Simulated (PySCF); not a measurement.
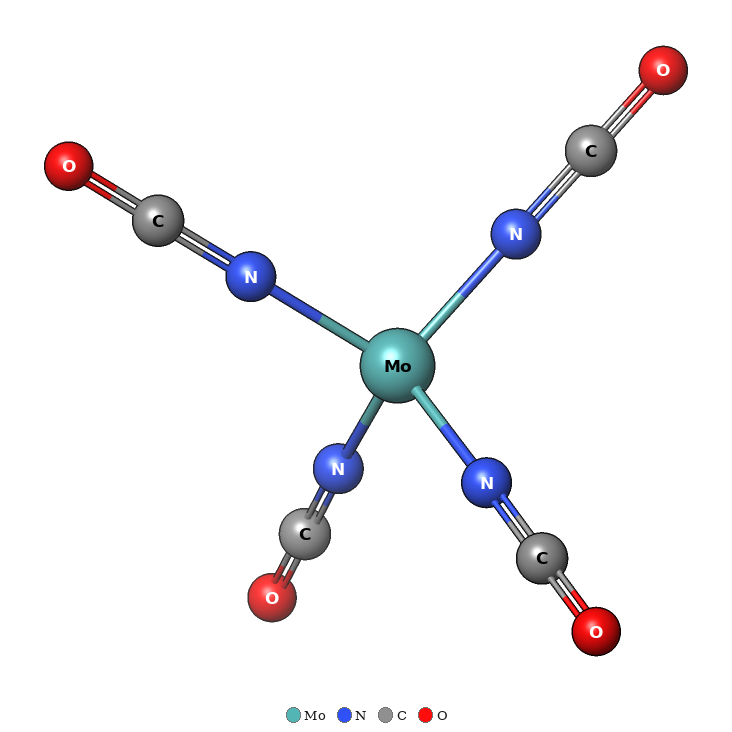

Charge 0, singlet. The geometry was computed by an optimisation with PBE0-D3(BJ)/def2-SVP. No frequency run is at hand to confirm it as a minimum. Level of theory: PBE0-D3(BJ)/def2-SVP, gas phase, core potentials on Mo (PySCF 2.14.0).

**What are the rotational constants?**

0.457, 0.446, 0.349 GHz.

Cost: the PBE0-D3(BJ)/def2-SVP geometry optimisation behind this took 18 min of wall time on one thread of Intel Xeon at 2.7 GHz. Shared host.
